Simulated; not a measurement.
**H4NOPSi: density, localisation and related maps**

Input

```
crystal:
  periodic: [false, false, false]
  atoms:
    - {symbol: N, position_ang: [-0.820494, 0.168458, -0.594864]}
    - {symbol: Si, position_ang: [0.632373, 0.675657, 0.202593]}
    - {symbol: O, position_ang: [0.973932, -0.940116, 0.455077]}
    - {symbol: P, position_ang: [-0.404894, -1.491831, -0.324416]}
    - {symbol: H, position_ang: [-1.181145, 0.457701, -1.488379]}
    - {symbol: H, position_ang: [0.457821, 1.411991, 1.479215]}
    - {symbol: H, position_ang: [1.617783, 1.394497, -0.644097]}
    - {symbol: H, position_ang: [-1.183276, -1.733359, 0.859171]}
basis:
  gaussian: {orbitals: def2-TZVPP}
hamiltonian: {xc: pbe0, dispersion: d4}
output: {orbitals: {seedname: orbitals}}
```

Command:

```sh
dft run in.yaml --threads 2 --pin off --events-out ev --progress --plain --max-ram 4352MiB
```

Geometry: PBE0-D4/def2-TZVP.

Method: RKS PBE0-D4/def2-TZVPP.

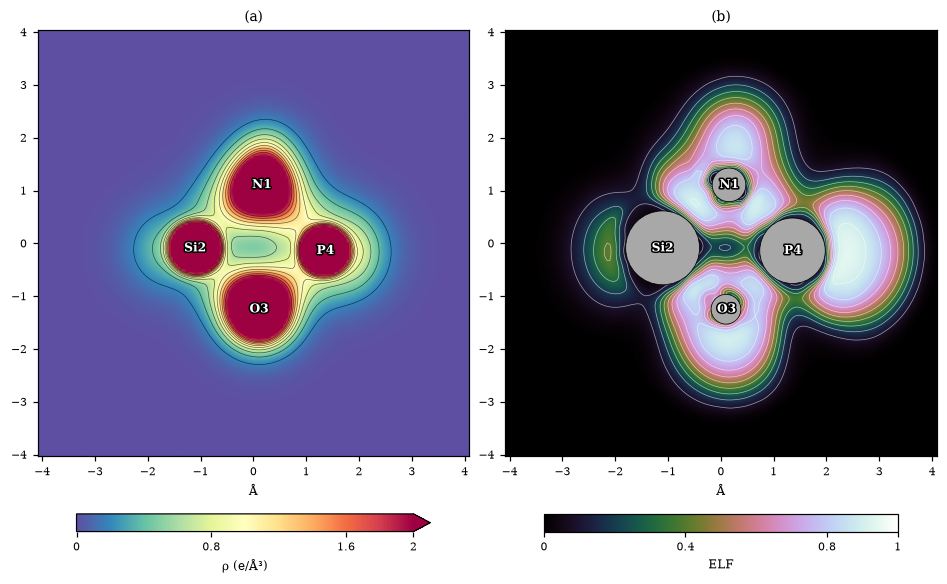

Figure 1. (a) electron density; (b) electron localisation function on the plane of atoms O3, Si2 and P4. Grey discs cover the atomic cores in the ELF map.

Question: Describe what can be read from this map.

Answer: Atoms in the plane: N, Si, O and P. Si–O (1.67 Å): ρ at the midpoint is about 1.2 e/Å³; the ELF peaks at about 0.85 between the atoms; a shared but strongly polarised pair. P–O (1.68 Å): ρ at the midpoint is about 1.3 e/Å³; the ELF peaks at about 0.85 between the atoms; a shared but strongly polarised pair. P–N (1.73 Å): ρ at the midpoint is about 1.3 e/Å³; the ELF peaks at about 0.90 between the atoms: a shared but strongly polarised pair. Si–N (1.73 Å): ρ at the midpoint is about 1.1 e/Å³; the ELF peaks at about 0.90 between the atoms (a polar covalent bond). Si–P (2.46 Å): ρ at the midpoint is about 0.49 e/Å³; the ELF is about 0.20 at the midpoint. The ELF also peaks beside O3, away from the bonds: lone-pair regions.

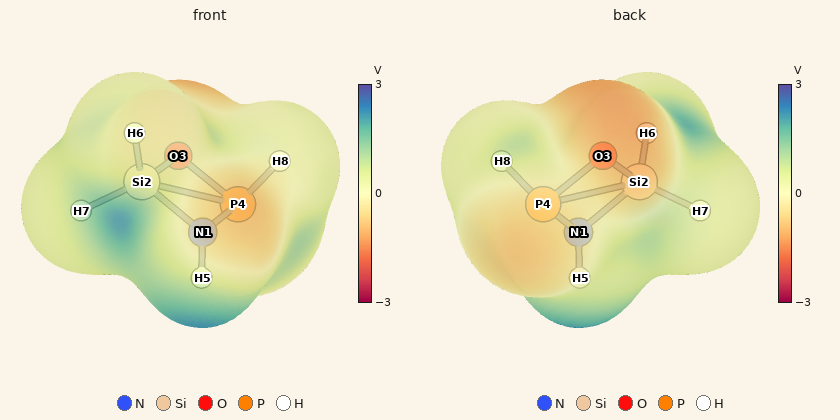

Figure 2. The molecular electrostatic potential painted on the density surface at 0.002 e/bohr³, seen from the front and from behind; the colour scale runs from red (negative) to blue (positive).

Question: Which sites attract a positive test charge, and which a negative one?

Answer: A positive charge is drawn to the negative regions and a negative charge to the positive ones. The most negative region (about −1.3 V) lies over O3, the most positive (about +2.2 V) over Si2 and H5. O3 is a likely acceptor of a hydrogen bond.

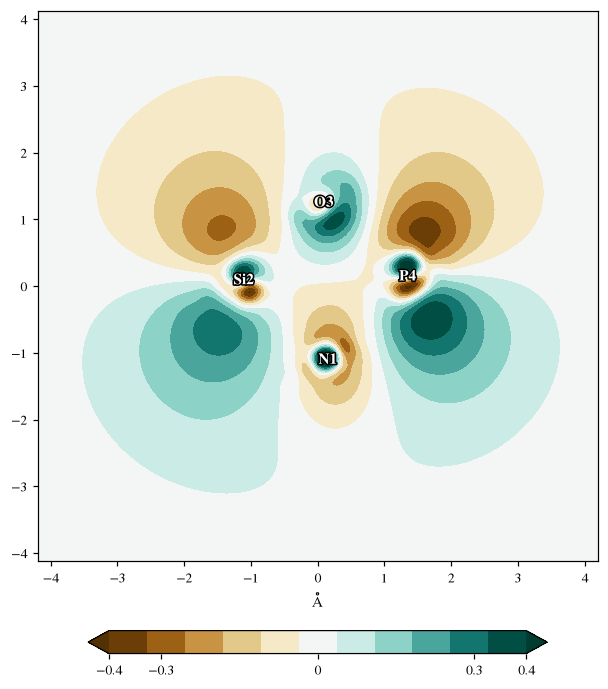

Figure 3. One frontier orbital on the plane of atoms N1, Si2 and O3 (values in Å⁻³ᐟ²; the overall sign is arbitrary).

Question: Which orbital is it: HOMO or LUMO?

Answer: The LUMO, at −0.97 eV. Its weight (Hirshfeld) is mainly on P4 (about 40 %), Si2 (about 35 %), N1 (about 5 %) and O3 (about 5 %); π-bonding across P4–Si2.

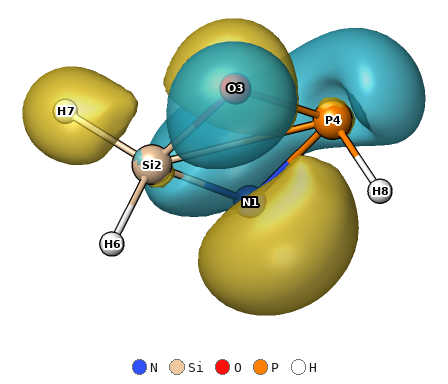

Figure 4. The HOMO−1 at ±0.1 Å⁻³ᐟ² (yellow and cyan are the two phases), seen from one side.

Question: Describe this orbital and give its energy.

Answer: Its weight (Hirshfeld) is mainly on N1 (about 45 %), O3 (about 20 %), P4 (about 15 %) and Si2 (about 10 %). Its energy is −8.51 eV.

Timing: the PBE0-D4/def2-TZVPP single point behind this (8 atoms in its input) needed 3.4 s of wall time on 2 threads of Arm Neoverse V1. The host was shared with other jobs. The program was a development build.
